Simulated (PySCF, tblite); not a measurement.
# C₂H₃GaO: diradical character

What do calculations give for the diradical character of C₂H₃GaO (`C[C](=O)[Ga]`)?

Computed with tblite 0.8.0 and PySCF 2.14.0 and routines of our own; the level stands in each step. Atoms count from 0.

## Step 1: The starting structure

7 atoms, charge 0, high-spin multiplicity 3; geometry from: distance geometry.

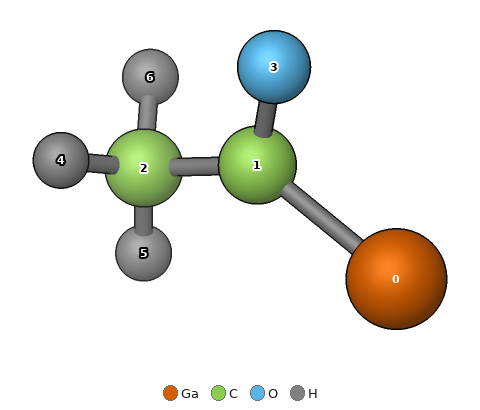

The starting geometry (gallium orange, carbon green, oxygen blue, hydrogen grey); sticks join atoms by distance alone.

## Step 2: Geometry optimisation with GFN2-xTB, multiplicity 3

What the job is given:

```
{"job": {"kind": "relax", "method": "GFN2-xTB"}, "charge": 0, "multiplicity": 3}
Ga     2.342600    -0.935300    -0.004000
C      0.700000     0.127600     0.007500
C     -0.786100    -0.128700    -0.013900
O      1.064900     1.307600     0.041900
H     -1.141700     0.278600     0.961500
H     -1.007500    -1.187000    -0.166400
H     -1.172300     0.537100    -0.826600
```

Command:

```bash
$ OMP_NUM_THREADS=1 python exch_run.py task.json out
```

One launch serves the whole session: the jobs run in the order shown.

Log:

```text
step      E/eV     max force
  0    -298.06491    2.373
  1    -298.16461    1.415
  2    -298.22747    0.993
  3    -298.27958    0.794
  4    -298.33312    0.792
  5    -298.40201    0.768
  6    -298.43303    0.631
  7    -298.45637    0.517
  8    -298.48259    0.542
  9    -298.50204    0.552
 10    -298.51803    0.381
 11    -298.52651    0.346
 12    -298.53291    0.369
 13    -298.53956    0.361
 14    -298.54761    0.532
 15    -298.55895    0.662
 16    -298.57249    0.538
 17    -298.58404    0.428
 18    -298.59113    0.280
 19    -298.59447    0.147
 20    -298.59601    0.126
 21    -298.59669    0.070
 22    -298.59693    0.060
 23    -298.59714    0.044
 24    -298.59733    0.044
 25    -298.59743    0.032
 26    -298.59749    0.034
 27    -298.59758    0.047
 28    -298.59779    0.075
 29    -298.59824    0.117
 30    -298.59924    0.202
 31    -298.60079    0.436
 32    -298.60431    0.429
 33    -298.60713    1.337
 34    -298.61350    1.345
 35    -298.63974    0.309
 36    -298.64467    0.330
 37    -298.65007    0.095
 38    -298.65202    0.177
 39    -298.65297    0.064
 40    -298.65314    0.037
 41    -298.65324    0.033
 42    -298.65343    0.029
 43    -298.65351    0.026
 44    -298.65356    0.023
 45    -298.65362    0.028
 46    -298.65376    0.037
 47    -298.65406    0.055
 48    -298.65459    0.083
 49    -298.65529    0.111
 50    -298.65624    0.125
 51    -298.65739    0.113
 52    -298.65870    0.099
 53    -298.66044    0.147
 54    -298.66239    0.286
 55    -298.66287    0.152
 56    -298.66491    0.229
 57    -298.66566    0.108
 58    -298.66620    0.053
 59    -298.66653    0.028
 60    -298.66667    0.018
```

Relaxation path: (not every step is listed)

```tsv
step	energy from step 0 (eV)	largest force (eV/Å)
0	0.0000	2.3727
1	-0.0997	1.4153
2	-0.1626	0.9927
3	-0.2147	0.7939
4	-0.2682	0.7925
5	-0.3371	0.7680
6	-0.3681	0.6309
7	-0.3915	0.5169
8	-0.4177	0.5416
12	-0.4680	0.3685
16	-0.5076	0.5383
20	-0.5311	0.1261
24	-0.5324	0.0439
28	-0.5329	0.0752
32	-0.5394	0.4288
36	-0.5798	0.3298
40	-0.5882	0.0371
44	-0.5887	0.0233
48	-0.5897	0.0831
52	-0.5938	0.0992
55	-0.5980	0.1516
56	-0.6000	0.2286
57	-0.6008	0.1083
58	-0.6013	0.0532
59	-0.6016	0.0276
60	-0.6018	0.0175
```

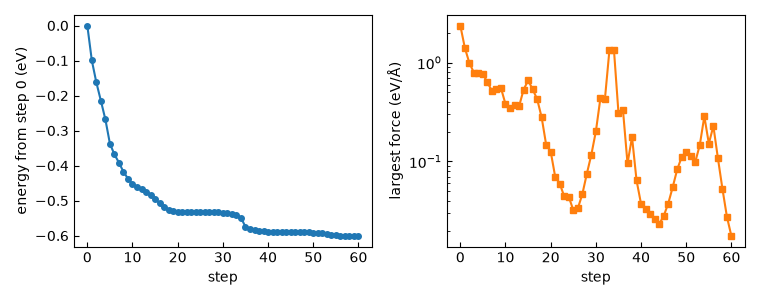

Energy and largest force along the relaxation.

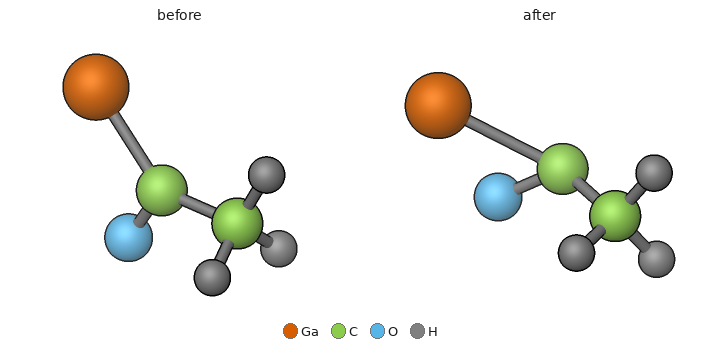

The geometry before (left) and after (right).

Close pairs (by a distance rule), those that changed most:

```tsv
bond	before (Å)	after (Å)	change (Å)
Ga0–O3	2.582	1.992	-0.590
Ga0–C1	1.957	2.248	+0.291
C1–O3	1.236	1.311	+0.076
C2–H6	1.119	1.095	-0.024
C1–C2	1.508	1.486	-0.022
C2–H4	1.115	1.098	-0.018
C2–H5	1.092	1.089	-0.002
```

Where it ended (Å):

```
Ga    2.4853   -0.5290    0.5185
C     0.5685    0.0472   -0.5049
C    -0.8401   -0.1020   -0.0542
O     1.4113    0.9973   -0.1783
H    -0.9348    0.0680    1.0259
H    -1.2083   -1.0993   -0.2925
H    -1.4752    0.6274   -0.5686
```

## Step 3: Geometry optimisation at PBE0-D3(BJ)/def2-SVP, multiplicity 3

The job, as its differences from that of step 2:

```diff
@@ -1,2 +1,2 @@
-{"job": {"kind": "relax", "method": "GFN2-xTB"}, "charge": 0, "multiplicity": 3}
+{"job": {"kind": "geom", "xc": "PBE0", "basis": "def2-SVP", "d3": "d3bj", "grid": 1, "mult": 3}, "charge": 0, "multiplicity": 3}
 Ga     2.342600    -0.935300    -0.004000
```

Log:

```text
step   0  E = -2077.22536393  max force = 0.041238
step   1  E = -2077.23360343  max force = 0.026298
step   2  E = -2077.23691216  max force = 0.006908
step   3  E = -2077.23740687  max force = 0.003934
step   4  E = -2077.23753356  max force = 0.002475
step   5  E = -2077.23757931  max force = 0.001072
step   6  E = -2077.23759837  max force = 0.000511
step   7  E = -2077.23760864  max force = 0.000595
step   8  E = -2077.23761469  max force = 0.000758
step   9  E = -2077.23761947  max force = 0.000604
step  10  E = -2077.23762200  max force = 0.000535
step  11  E = -2077.23762181  max force = 0.000415
optimisation converged
```

Run time: 41 s. Hardware: 1 thread of Arm Neoverse V2, shared host; peak memory 0.36 GiB.

Relaxation path:

```tsv
step	energy from step 0 (eV)	largest force component (eV/Å)
0	0.0000	2.1205
1	-0.2242	1.3523
2	-0.3142	0.3552
3	-0.3277	0.2023
4	-0.3312	0.1273
5	-0.3324	0.0551
6	-0.3329	0.0263
7	-0.3332	0.0306
8	-0.3334	0.0390
9	-0.3335	0.0311
10	-0.3336	0.0275
11	-0.3336	0.0213
```

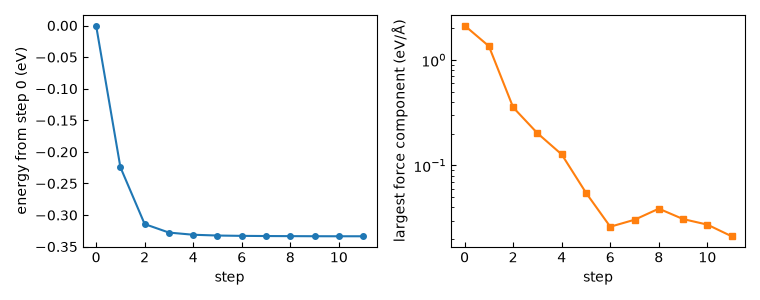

Energy and force, step by step.

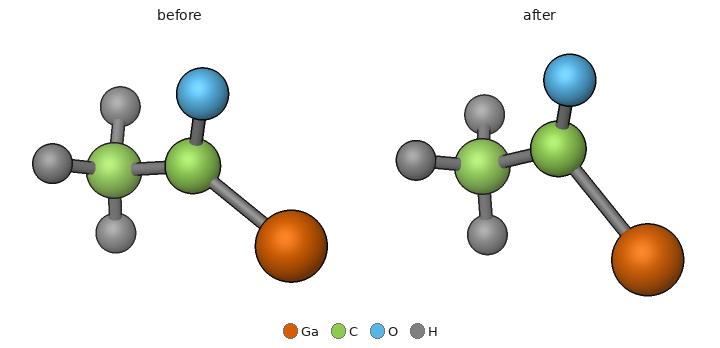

Before and after, at one scale.

Close pairs (by a distance rule), those that changed most:

```tsv
bond	before (Å)	after (Å)	change (Å)
Ga0–C1	1.957	2.093	+0.137
C1–O3	1.236	1.207	-0.029
C2–H6	1.119	1.103	-0.017
C2–H4	1.115	1.103	-0.012
C2–H5	1.092	1.100	+0.008
C1–C2	1.508	1.506	-0.002
```

The end geometry stands in the next job.

```tsv
at the end point	value
point group (found at 0.08 Å tolerance)	Cs
dipole moment (D)	n/a
⟨S²⟩	2.007
```

## Step 4: Geometry optimisation at PBE0-D3(BJ)/def2-SVP, multiplicity 1 (broken symmetry allowed)

What the job is given:

```
{"job": {"kind": "geom", "xc": "PBE0", "basis": "def2-SVP", "d3": "d3bj", "grid": 1, "mult": 1, "from_first": true, "bs": true}, "charge": 0, "multiplicity": 1}
Ga     2.056208    -1.254576    -0.116021
C      0.733691     0.363499     0.002226
C     -0.705516    -0.079929     0.013091
O      1.134965     1.500884     0.051636
H     -1.192507     0.281893     0.933995
H     -0.796628    -1.175323    -0.035368
H     -1.230313     0.363452    -0.849559
```

Log:

```text
step   0  E = -2077.26575850  max force = 0.022933
step   1  E = -2077.27039531  max force = 0.011906
step   2  E = -2077.27215607  max force = 0.014284
step   3  E = -2077.27655672  max force = 0.011498
step   4  E = -2077.27932244  max force = 0.011201
step   5  E = -2077.28006221  max force = 0.003882
step   6  E = -2077.28017704  max force = 0.003713
step   7  E = -2077.28023478  max force = 0.001092
step   8  E = -2077.28023746  max force = 0.000298
optimisation converged
```

Wall time 32 s (1 thread of Arm Neoverse V2, shared host); peak memory 0.36 GiB.

Step by step:

```tsv
step	energy from step 0 (eV)	largest force component (eV/Å)
0	0.0000	1.1793
1	-0.1262	0.6122
2	-0.1741	0.7345
3	-0.2938	0.5913
4	-0.3691	0.5760
5	-0.3892	0.1996
6	-0.3923	0.1909
7	-0.3939	0.0562
8	-0.3940	0.0153
```

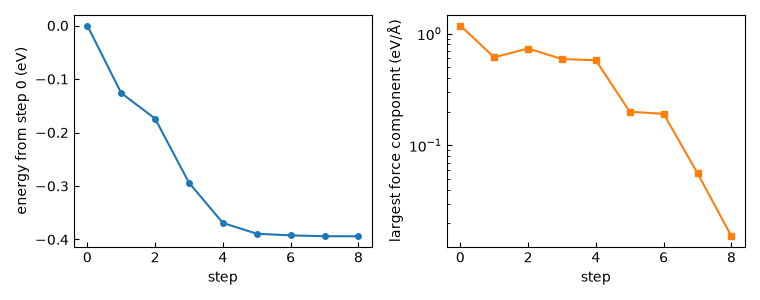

Energy and force, step by step.

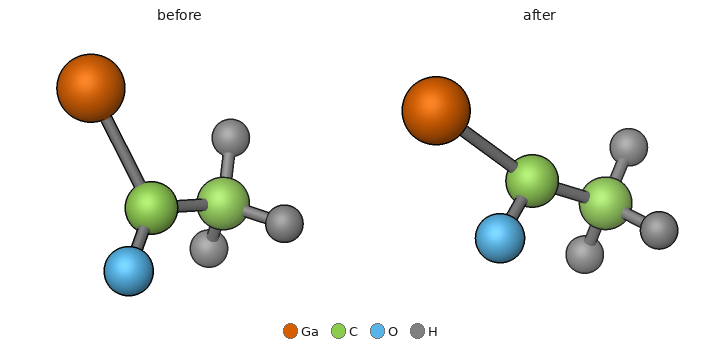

Before and after, at one scale.

Distances of close pairs at the start and the end, largest changes first:

```tsv
bond	before (Å)	after (Å)	change (Å)
Ga0–O3	2.910	2.224	-0.686
C1–O3	1.207	1.243	+0.036
C1–C2	1.506	1.496	-0.010
C2–H5	1.100	1.097	-0.003
Ga0–C1	2.093	2.094	+0.001
C2–H6	1.103	1.103	+0.000
C2–H4	1.103	1.103	+0.000
```

Where it ended (Å):

```
Ga    2.64054   -0.70002   -0.10401
C     0.64749   -0.06415   -0.02087
C    -0.84795   -0.08299    0.01799
O     1.24347    1.02562    0.02136
H    -1.19167    0.42572    0.93453
H    -1.25434   -1.10179   -0.01367
H    -1.23763    0.49752   -0.83534
```

```tsv
at the end point	value
point group (found at 0.08 Å tolerance)	Cs
dipole moment (D)	n/a
⟨S²⟩	0.000
```

## Step 5: Diradical character: CASSCF and SC-NEVPT2/def2-SVP (2,2), geometry of multiplicity 3

What the job is given:

```
{"job": {"kind": "cas", "basis": "def2-SVP", "active": "magnetic"}, "charge": 0, "high_spin_multiplicity": 3}
Ga     2.056208    -1.254576    -0.116021
C      0.733691     0.363499     0.002226
C     -0.705516    -0.079929     0.013091
O      1.134965     1.500884     0.051636
H     -1.192507     0.281893     0.933995
H     -0.796628    -1.175323    -0.035368
H     -1.230313     0.363452    -0.849559
```

Method: CASSCF and SC-NEVPT2/def2-SVP spin states, gas phase.

Log:

```text
start orbitals: natural orbitals of the high-spin HF determinant (converged)
active space: 2 electrons in 2 orbitals, 26 closed; orbitals optimised for multiplicities 3 1
macro   0  E = -2075.1583149827  dE =  0.000e+00  |g| = 1.870e-01
macro   1  E = -2075.1624868371  dE = -4.172e-03  |g| = 7.757e-02
macro   2  E = -2075.1634869477  dE = -1.000e-03  |g| = 2.299e-02
macro   3  E = -2075.1639050804  dE = -4.181e-04  |g| = 2.459e-02
macro   4  E = -2075.1644743599  dE = -5.693e-04  |g| = 3.707e-02
macro   5  E = -2075.1649506389  dE = -4.763e-04  |g| = 3.508e-02
macro   6  E = -2075.1652393058  dE = -2.887e-04  |g| = 1.586e-02
macro   7  E = -2075.1653190365  dE = -7.973e-05  |g| = 6.848e-03
macro   8  E = -2075.1653246147  dE = -5.578e-06  |g| = 2.576e-03
macro   9  E = -2075.1653252351  dE = -6.204e-07  |g| = 7.764e-04
macro  10  E = -2075.1653253229  dE = -8.788e-08  |g| = 4.335e-04
macro  11  E = -2075.1653253409  dE = -1.800e-08  |g| = 1.239e-04
CASSCF converged, mean energy = -2075.1653253409
2S+1 = 3  root 0  E(CAS) = -2075.13936498  E(NEVPT2) = -2075.77525870  occupations 1.000 1.000
2S+1 = 1  root 0  E(CAS) = -2075.19128570  E(NEVPT2) = -2075.82613164  occupations 1.950 0.050
2S+1 = 1  root 1  E(CAS) = -2075.06405578  E(NEVPT2) = -2075.73915293  occupations 1.000 1.000
2S+1 = 1  root 2  E(CAS) = -2074.95098910  E(NEVPT2) = -2075.62923861  occupations 1.950 0.050
D(spin-spin) = -0.1082 cm-1, E/D = 0.306
D(spin-orbit) = -1.4277 cm-1, D(total) = -1.3239 cm-1, E/D = 0.028
```

Run time: 3 s. Hardware: 1 thread of Arm Neoverse V2, shared host; peak memory 0.36 GiB.

In short:

```tsv
quantity	value
low less high spin (NEVPT2)	-31.9 kcal/mol
diradical index y0	0.05
zero-field D	-1.324 cm⁻¹
```

Mulliken spin populations of the high-spin state:

```tsv
atom	value (e)
Ga0	1.73
C1	0.17
C2	0.02
O3	0.07
H4	0.00
H5	0.00
H6	0.00
```

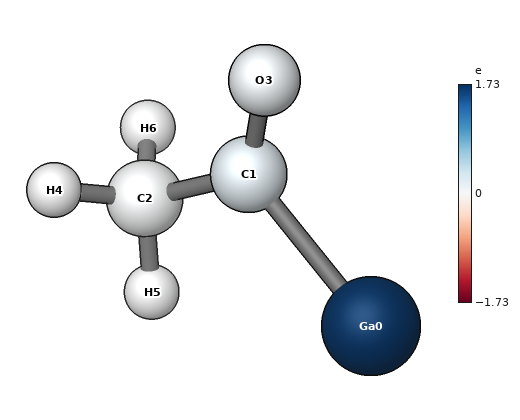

Mulliken spin populations of the high-spin state, as colours on the atoms.

Orbitals, density, ELF and potential are computed afterwards from the orbital file.

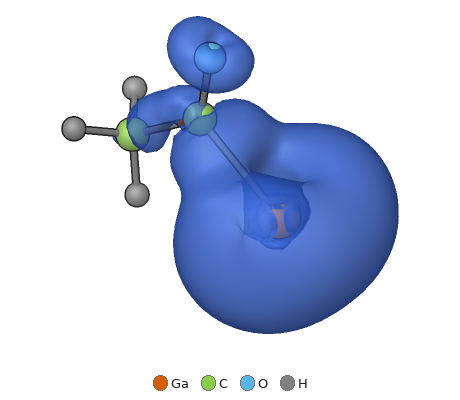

Spin density at ±0.02 e/Å³ (alpha excess blue, beta excess red).

## Step 6: Diradical character: CASSCF and SC-NEVPT2/def2-SVP (4,4), geometry of multiplicity 3

The job, as its differences from that of step 5:

```diff
@@ -1,2 +1,2 @@
-{"job": {"kind": "cas", "basis": "def2-SVP", "active": "magnetic"}, "charge": 0, "high_spin_multiplicity": 3}
+{"job": {"kind": "cas", "basis": "def2-SVP", "active": "natural", "max": 4, "thr": 0.006, "orbitals": "low"}, "charge": 0, "high_spin_multiplicity": 3}
 Ga     2.056208    -1.254576    -0.116021
```

Method: CASSCF and SC-NEVPT2/def2-SVP spin states, gas phase.

Log:

```text
start orbitals: natural orbitals of the high-spin HF determinant (converged)
active space: 4 electrons in 4 orbitals, 25 closed; orbitals optimised for multiplicities 1
macro   0  E = -2075.1913115238  dE =  0.000e+00  |g| = 2.693e-01
macro   1  E = -2075.2087407946  dE = -1.743e-02  |g| = 8.528e-02
macro   2  E = -2075.2134854642  dE = -4.745e-03  |g| = 1.051e-01
macro   3  E = -2075.2160205001  dE = -2.535e-03  |g| = 4.431e-02
macro   4  E = -2075.2169708584  dE = -9.504e-04  |g| = 2.482e-02
macro   5  E = -2075.2171113651  dE = -1.405e-04  |g| = 1.213e-02
macro   6  E = -2075.2171371900  dE = -2.582e-05  |g| = 5.405e-03
macro   7  E = -2075.2171474407  dE = -1.025e-05  |g| = 4.028e-03
macro   8  E = -2075.2171513627  dE = -3.922e-06  |g| = 2.838e-03
macro   9  E = -2075.2171528833  dE = -1.521e-06  |g| = 1.344e-03
macro  10  E = -2075.2171532083  dE = -3.250e-07  |g| = 8.140e-04
macro  11  E = -2075.2171533261  dE = -1.178e-07  |g| = 4.532e-04
macro  12  E = -2075.2171533661  dE = -4.006e-08  |g| = 2.545e-04
CASSCF converged, mean energy = -2075.2171533661
2S+1 = 3  root 0  E(CAS) = -2075.09286659  E(NEVPT2) = -2075.72700219  occupations 1.972 1.002 1.000 0.026
2S+1 = 3  root 1  E(CAS) = -2074.85002412  E(NEVPT2) = -2075.57305390  occupations 1.886 1.032 1.000 0.082
2S+1 = 1  root 0  E(CAS) = -2075.21715337  E(NEVPT2) = -2075.82282257  occupations 1.978 1.933 0.063 0.025
2S+1 = 1  root 1  E(CAS) = -2074.97829980  E(NEVPT2) = -2075.68884371  occupations 1.971 1.000 1.000 0.029
2S+1 = 1  root 2  E(CAS) = -2074.78623750  E(NEVPT2) = -2075.54677479  occupations 1.948 1.935 0.107 0.010
D(spin-spin) = -0.2178 cm-1, E/D = 0.054
D(spin-orbit) = -0.2472 cm-1, D(total) = 0.2149 cm-1, E/D = 0.041
```

It took 1.7 s on 1 thread of Arm Neoverse V2, shared host; peak memory 0.36 GiB.

J and the spin gap of this run are not to be taken as properties: the orbitals were optimised for multiplicity 1 alone, so the other state lies too high.

## Step 7: Diradical character: HF/def2-SVP, geometry of multiplicity 3

What the job is given:

```
{"job": {"kind": "bs", "xc": "HF", "basis": "def2-SVP", "rks": true, "grid": 1}, "charge": 0, "high_spin_multiplicity": 3}
Ga     2.056208    -1.254576    -0.116021
C      0.733691     0.363499     0.002226
C     -0.705516    -0.079929     0.013091
O      1.134965     1.500884     0.051636
H     -1.192507     0.281893     0.933995
H     -0.796628    -1.175323    -0.035368
H     -1.230313     0.363452    -0.849559
```

Level: HF/def2-SVP high-spin, broken-symmetry and restricted single points, gas phase.

Log:

```text
high-spin state, multiplicity 3
final grid: 63032 points
cycle   1  E = -2075.0116157897  dE = -2.208e-02  |g| = 4.900e-01  |ddm| = 2.022e+00
cycle   2  E = -2075.0599550590  dE = -4.834e-02  |g| = 4.581e-01  |ddm| = 8.029e-01
cycle   3  E = -2075.1407762264  dE = -8.082e-02  |g| = 5.239e-02  |ddm| = 4.060e-01
cycle   4  E = -2075.1450714982  dE = -4.295e-03  |g| = 2.549e-02  |ddm| = 1.489e-01
cycle   5  E = -2075.1463336751  dE = -1.262e-03  |g| = 1.573e-02  |ddm| = 7.612e-02
cycle   6  E = -2075.1472432649  dE = -9.096e-04  |g| = 1.077e-02  |ddm| = 6.959e-02
cycle   7  E = -2075.1478334557  dE = -5.902e-04  |g| = 6.109e-03  |ddm| = 6.294e-02
cycle   8  E = -2075.1481610226  dE = -3.276e-04  |g| = 4.756e-03  |ddm| = 4.869e-02
cycle   9  E = -2075.1482960485  dE = -1.350e-04  |g| = 4.478e-03  |ddm| = 2.272e-02
cycle  10  E = -2075.1484455261  dE = -1.495e-04  |g| = 4.349e-03  |ddm| = 2.531e-02
cycle  11  E = -2075.1487885929  dE = -3.431e-04  |g| = 3.980e-03  |ddm| = 6.055e-02
cycle  12  E = -2075.1494155337  dE = -6.269e-04  |g| = 3.288e-03  |ddm| = 1.361e-01
cycle  13  E = -2075.1493054950  dE =  1.100e-04  |g| = 3.754e-03  |ddm| = 3.003e-02
cycle  14  E = -2075.1496413899  dE = -3.359e-04  |g| = 1.910e-03  |ddm| = 1.045e-01
cycle  15  E = -2075.1497151345  dE = -7.374e-05  |g| = 1.381e-03  |ddm| = 4.650e-02
cycle  16  E = -2075.1497276360  dE = -1.250e-05  |g| = 7.758e-04  |ddm| = 1.247e-02
cycle  17  E = -2075.1497364497  dE = -8.814e-06  |g| = 7.587e-04  |ddm| = 3.439e-02
cycle  18  E = -2075.1497363228  dE =  1.270e-07  |g| = 5.361e-04  |ddm| = 1.874e-02
cycle  19  E = -2075.1497382355  dE = -1.913e-06  |g| = 2.231e-04  |ddm| = 7.210e-03
cycle  20  E = -2075.1497383713  dE = -1.358e-07  |g| = 2.147e-04  |ddm| = 7.168e-03
cycle  21  E = -2075.1497385959  dE = -2.246e-07  |g| = 9.937e-05  |ddm| = 4.616e-03
cycle  22  E = -2075.1497386608  dE = -6.494e-08  |g| = 3.960e-05  |ddm| = 1.489e-03
cycle  23  E = -2075.1497386688  dE = -7.971e-09  |g| = 2.502e-05  |ddm| = 2.249e-04
converged SCF energy = -2075.1497386688

broken-symmetry state, M_S = 0, start: spins of the second site flipped
final grid: 30376 points
cycle   1  E = -2075.1610217248  dE = -4.101e-02  |g| = 6.965e-02  |ddm| = 3.801e-01
cycle   2  E = -2075.1750579039  dE = -1.404e-02  |g| = 3.704e-02  |ddm| = 2.107e-01
cycle   3  E = -2075.1813734672  dE = -6.316e-03  |g| = 2.317e-02  |ddm| = 1.604e-01
cycle   4  E = -2075.1837318818  dE = -2.358e-03  |g| = 1.402e-02  |ddm| = 1.051e-01
cycle   5  E = -2075.1848866073  dE = -1.155e-03  |g| = 9.406e-03  |ddm| = 7.380e-02
cycle   6  E = -2075.1855209925  dE = -6.344e-04  |g| = 6.631e-03  |ddm| = 5.999e-02
cycle   7  E = -2075.1859901665  dE = -4.692e-04  |g| = 5.037e-03  |ddm| = 6.492e-02
cycle   8  E = -2075.1862795092  dE = -2.893e-04  |g| = 3.130e-03  |ddm| = 6.069e-02
cycle   9  E = -2075.1864468501  dE = -1.673e-04  |g| = 2.062e-03  |ddm| = 6.237e-02
cycle  10  E = -2075.1865009303  dE = -5.408e-05  |g| = 1.219e-03  |ddm| = 3.709e-02
cycle  11  E = -2075.1865272275  dE = -2.630e-05  |g| = 5.347e-04  |ddm| = 3.862e-02
cycle  12  E = -2075.1865304837  dE = -3.256e-06  |g| = 2.188e-04  |ddm| = 1.559e-02
cycle  13  E = -2075.1865307082  dE = -2.245e-07  |g| = 1.512e-04  |ddm| = 2.186e-03
cycle  14  E = -2075.1865308307  dE = -1.225e-07  |g| = 1.049e-04  |ddm| = 9.315e-04
cycle  15  E = -2075.1865309393  dE = -1.086e-07  |g| = 5.010e-05  |ddm| = 1.204e-03
cycle  16  E = -2075.1865309851  dE = -4.573e-08  |g| = 3.385e-05  |ddm| = 1.008e-03
cycle  17  E = -2075.1865309970  dE = -1.192e-08  |g| = 2.399e-05  |ddm| = 3.577e-04
cycle  18  E = -2075.1865310109  dE = -1.394e-08  |g| = 1.613e-05  |ddm| = 6.250e-04
cycle  19  E = -2075.1865310162  dE = -5.259e-09  |g| = 9.605e-06  |ddm| = 3.611e-04
converged SCF energy = -2075.1865310162

<S^2> high spin = 2.0449, broken symmetry = 0.1223
E(HS) - E(BS) = 8074.99 cm-1
J_noodleman = -8074.99 cm-1
J_unprojected = -4037.49 cm-1
J_yamaguchi = -4199.94 cm-1

restricted closed-shell singlet
final grid: 30376 points
cycle   1  E = -2075.1844634820  dE = -1.086e-02  |g| = 7.837e-02  |ddm| = 4.537e-01
cycle   2  E = -2075.1859795200  dE = -1.516e-03  |g| = 3.554e-02  |ddm| = 1.241e-01
cycle   3  E = -2075.1863139833  dE = -3.345e-04  |g| = 6.838e-03  |ddm| = 4.511e-02
cycle   4  E = -2075.1863412790  dE = -2.730e-05  |g| = 4.858e-03  |ddm| = 1.672e-02
cycle   5  E = -2075.1863498921  dE = -8.613e-06  |g| = 1.093e-03  |ddm| = 1.022e-02
cycle   6  E = -2075.1863510935  dE = -1.201e-06  |g| = 4.305e-04  |ddm| = 4.880e-03
cycle   7  E = -2075.1863511939  dE = -1.003e-07  |g| = 1.470e-04  |ddm| = 1.299e-03
cycle   8  E = -2075.1863512110  dE = -1.712e-08  |g| = 3.775e-05  |ddm| = 5.312e-04
cycle   9  E = -2075.1863512133  dE = -2.306e-09  |g| = 1.569e-05  |ddm| = 1.584e-04
converged SCF energy = -2075.1863512133
```

Run time: 1.7 s. Hardware: 1 thread of Arm Neoverse V2, shared host; peak memory 0.36 GiB.

J and the spin gap of this run are not to be taken as properties: the broken-symmetry state has ⟨S²⟩ 0.12 where antiparallel sites give about 1.0, so the electrons meant to stay apart are largely paired.

From this job:

```tsv
quantity	value
closed shell less high spin	-23.0 kcal/mol
```

(Part 1 of 4 ends here.)
